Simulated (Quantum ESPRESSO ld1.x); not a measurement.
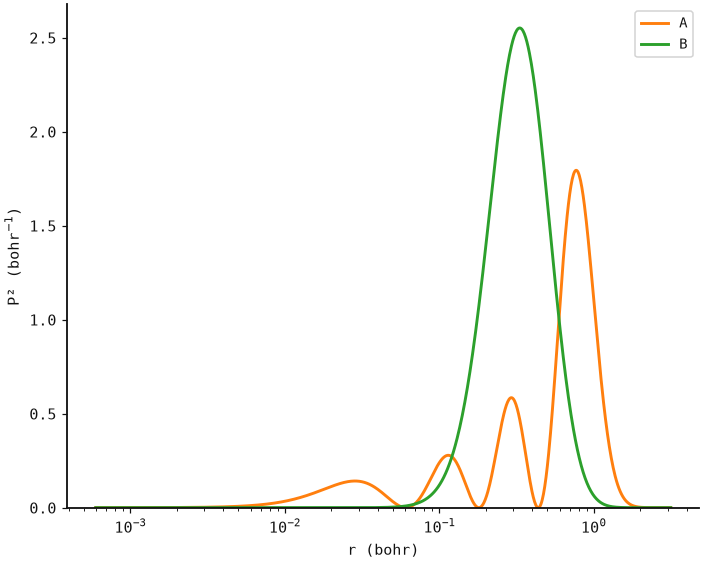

System: Po¹⁴⁺ (Z = 84, 70 electrons), configuration [Xe] 4f14 5d2 (open shells shared over both j by 2j + 1). Computed with Quantum ESPRESSO ld1.x 7.5: Dirac Kohn-Sham, BLYP, spin-unpolarised, spherical densities, point nucleus.

The plot shows the radial probability densities P² (large components) of 5p1/2 and 4f5/2.

Q: Which curve belongs to which orbital?

Answer: A is 5p1/2; B is 4f5/2. 4f5/2: outer maximum at 0.332 bohr, ⟨r⟩ = 0.420 bohr, 0 nodes, eigenvalue −439.4 eV; 5p1/2: outer maximum at 0.769 bohr, ⟨r⟩ = 0.813 bohr, 3 nodes, eigenvalue −374.3 eV.

Time and hardware: the run behind this took 1.4 s (wall time) on one thread (processor not recorded).
